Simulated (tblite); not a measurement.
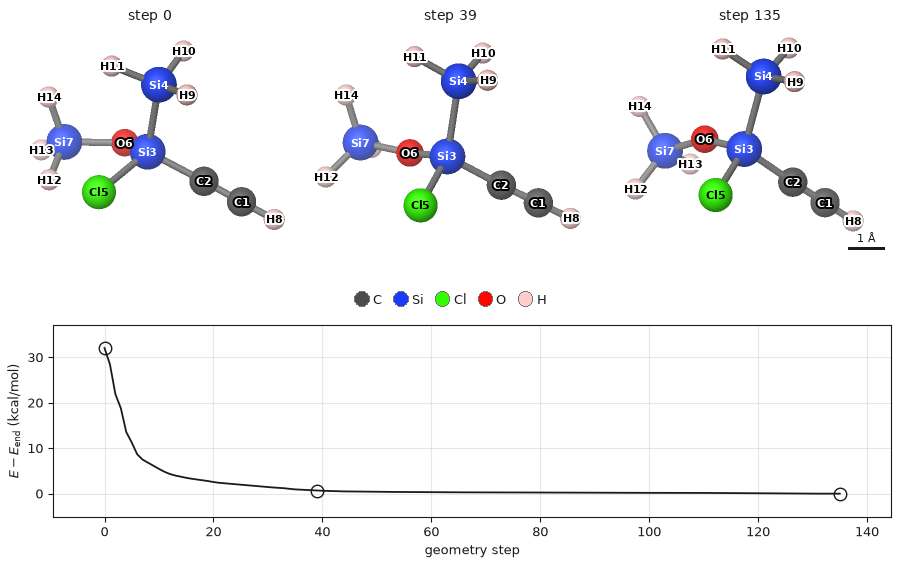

Frames of a relaxation of C$_{2}$H$_{7}$ClOSi$_{3}$, marked on the history of the run. A ball-and-stick model, seen at a tilt.

The calculation used tblite, GFN2-xTB geometry optimisation, gas phase. 

Question: Describe the path.

Answer: The largest move after the best rigid fit is that of H13, 1.47 Å. Largest moves by element: H 1.47 Å, O 1.17 Å, Cl 0.98 Å, C 0.71 Å, Si 0.59 Å. Among the contacts that change: Cl5–Si7 3.008 → 4.066 Å, Si3–Si7 2.768 → 3.191 Å, O6–Si7 1.730 → 1.624 Å, Si3–O6 1.723 → 1.625 Å. Bond angles that change, for instance: Si3–O6–Si7 106.6° → 158.3°, C2–Si3–Si4 108.3° → 116.1°, O6–Si7–H14 110.6° → 103.1°. Among other motions, groups turn about Si3–O6 by about 85°, O6–Si7 by about 85°. Over 135 geometry steps the energy falls by 32.0 kcal/mol. From step 0 to 39: Cl5 moves most (0.98 Å), energy −31.3 kcal/mol. From step 39 to 135: H atoms move most (0.70 Å), energy −0.69 kcal/mol.

The GFN2-xTB geometry optimisation behind this (14 atoms in its input) took 2.2 s (wall time) on one thread of Arm Neoverse N1, with a peak memory of 0.18 GiB. The host was shared, so the time is rough.
